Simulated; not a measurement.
# Bridging oxygens in Na₂Ca₃Mg₂Al₄Fe₂Si₁₂O₃₈ glass

A Na₂Ca₃Mg₂Al₄Fe₂Si₁₂O₃₈ glass at 2.85 g/cm³. 63 atoms were melted at 3000 K with Guillot and Sator's pair potential (2007) with the boron terms of Wang and co-workers (2018) and cooled to 300 K at 1000 K/ps; the structure is a snapshot at 300 K.

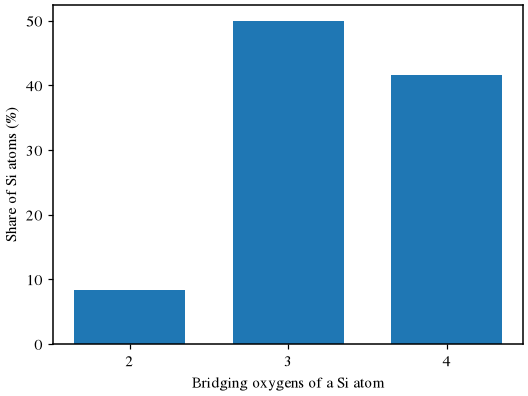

All 12 Si atoms have four oxygen neighbours. Bonds to Fe, Mg, Ca and Na aren't counted here. An oxygen bridges where it is bound to two or more Si or Al atoms: 27 of the 38 oxygens do, 11 hang on one such atom. On average a Si atom has 3.33 bridging oxygens. Neighbouring units (each a Si or Al atom with its oxygens) share one corner each, never an edge. Real glass of this kind has fewer aluminium atoms without exactly four oxygens; some of these come from the fast quench.

Values given without a source come from calculations.

Measured cost: 27 s on 4 threads of Arm Neoverse V1, shared host (SCF, PBE, spin-polarised, Na2Ca3Mg2Al4Fe2Si12O38, 63 atoms, k-mesh 1×1×1, cutoff 420 eV).
